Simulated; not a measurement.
# CH7OSbSi (SMILES C[SiH2][O][SbH2]): what the fields show

```yaml
atoms:
  - { symbol: C, position_ang: [0.1880, -1.8508, -0.8630] }
  - { symbol: O, position_ang: [0.3934, 0.0281, 1.3894] }
  - { symbol: Sb, position_ang: [-1.2206, 1.2002, 1.4863] }
  - { symbol: Si, position_ang: [1.2006, -0.5750, 0.0616] }
  - { symbol: H, position_ang: [0.7749, -2.2750, -1.6949] }
  - { symbol: H, position_ang: [-0.8210, 2.1674, 0.1055] }
  - { symbol: H, position_ang: [-0.7294, -1.4157, -1.2908] }
  - { symbol: H, position_ang: [2.4589, -1.2005, 0.5675] }
  - { symbol: H, position_ang: [-2.2260, 0.2260, 0.4650] }
  - { symbol: H, position_ang: [-0.1048, -2.6799, -0.1988] }
  - { symbol: H, position_ang: [1.5569, 0.5418, -0.8764] }
```

Geometry: r2SCAN-D4/def2-SVP; core potentials replace the inner electrons of Sb.

Theory: isolated molecule in a Gaussian basis; Kohn-Sham density functional theory, functional PBE0.

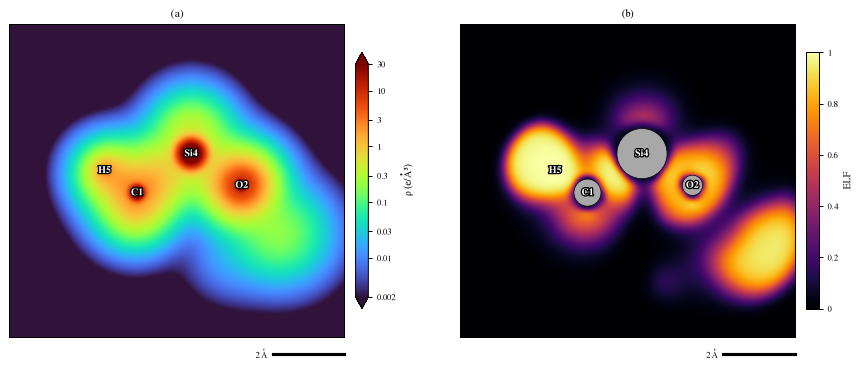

Figure 1. (a) electron density; (b) electron localisation function on the plane of atoms Si4, C1 and H5. Grey discs cover the atomic cores in the ELF map.

What do the fields say about this system?

The section cuts through C, O, Si and H sites. Si–O (1.67 Å): the density is about 1.1 e/Å³ at the midpoint; the ELF peaks at about 0.85 between the atoms; a polar covalent bond. C–Si (1.87 Å): ρ at the midpoint is about 0.97 e/Å³; the ELF peaks at about 0.95 between the atoms: localised, covalent bonding. C–H (1.10 Å): ρ is about 1.9 e/Å³ halfway; the ELF climbs to about 1 towards the hydrogen, as it does in any bond to H: a covalent bond by its length. The ELF also peaks beside O2, away from the bonds: lone-pair regions.

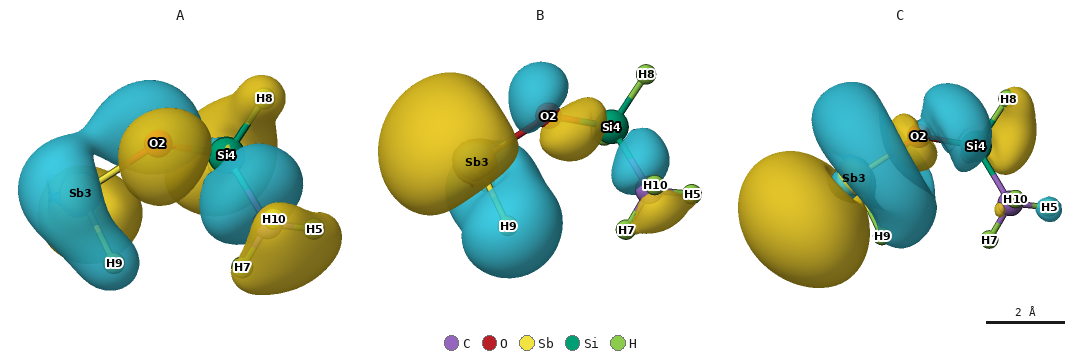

Figure 2. Three frontier orbitals at ±0.06 Å⁻³ᐟ² (yellow and cyan are the two phases), in no order.

Which picture is the HOMO−1, the HOMO and the LUMO?

A is the HOMO−1 (−8.19 eV). Its weight (Hirshfeld) is mainly on O2 (about 35 %), C1 (about 15 %), Si4 (about 15 %), Sb3 (about 10 %), H11 (about 10 %) and H6 (about 5 %). B is the HOMO (−7.72 eV). By Hirshfeld shares it lies mainly on Sb3 (about 60 %), H9 (about 10 %), O2 (about 10 %) and H6 (about 10 %). C is the LUMO (−1.40 eV). Its weight (Hirshfeld) is mainly on Sb3 (about 70 %), O2 (about 10 %) and Si4 (about 10 %).

What is the HOMO–LUMO gap?

6.32 eV between the orbital energies.

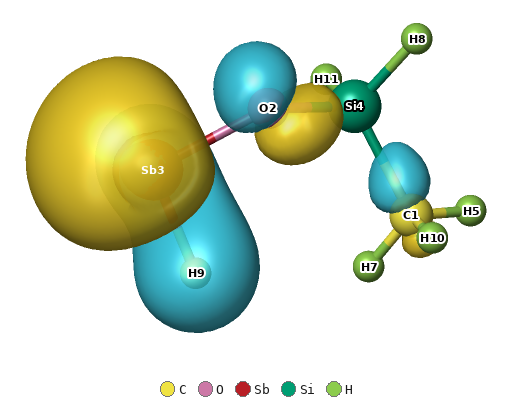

Figure 3. The HOMO at ±0.1 Å⁻³ᐟ² (yellow and cyan are the two phases), seen across its widest extent.

What is the character of this orbital?

It lies mainly on Sb3 (about 60 %), H9 (about 10 %), O2 (about 10 %) and H6 (about 10 %). Its energy is −7.72 eV.

Cost: the run behind this (11 atoms in its input) took 9.9 s on 2 threads of Arm Neoverse V1. The command was `dft run input.yaml --threads 2 --pin off --max-ram 4350MiB --events-out events.jsonl --progress --plain --runs-dir runs`. The host was shared, and the program was a development build.
